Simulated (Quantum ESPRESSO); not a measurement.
# Bands of BP along high-symmetry lines

A single layer of BP with a hexagonal cell, flat; a = 3.213 Å in the plane. These bands were taken from a PBE calculation by Quantum ESPRESSO (a plane-wave cutoff of 925 eV). Dots are the computed points. Zero is the top of the valence band.

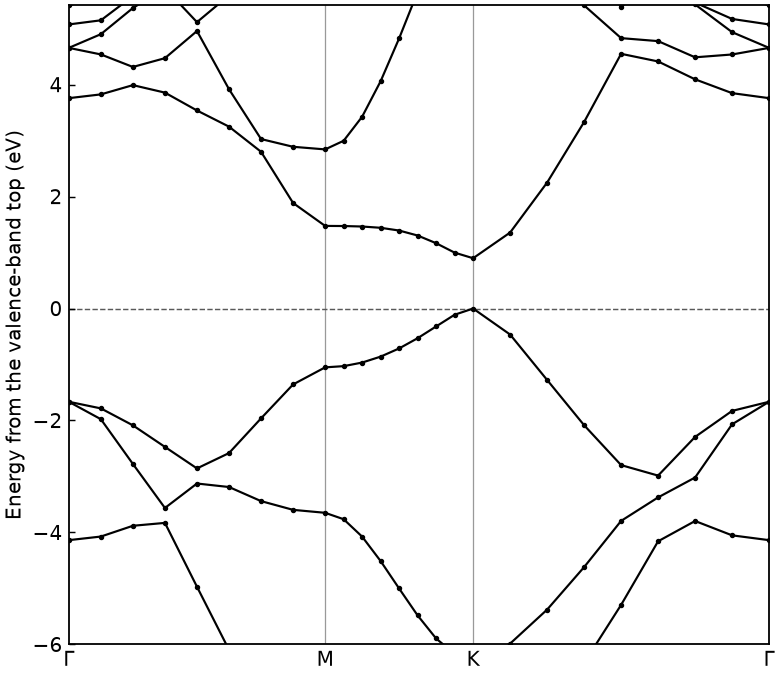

## Exercises

1. Where on the path is the highest filled state?
2. Where does the lowest empty state lie?
3. Is the gap on this path direct, and how large is it?

## Answers

1. At K.
2. At K.
3. Direct, 0.90 eV.

PBE as a rule gives too small a gap, so the measured one is probably larger.

Wall times in the study that this comes from, which may hold more runs than are used here (Quantum ESPRESSO's pw.x, PBE, BP, 2 atoms, cutoff 68 Ry), all on 4 MPI ranks of Arm Neoverse V1, shared host:

| run | k-mesh | wall time |
| --- | --- | --- |
| SCF | 12×12×1 | 6.5 s |
| bands at fixed density | – | 4.3 s |

Each time is that of one step. Some steps read the files of earlier runs, which need not all be listed here.

[This study's Quantum ESPRESSO runs used version 7.5.]
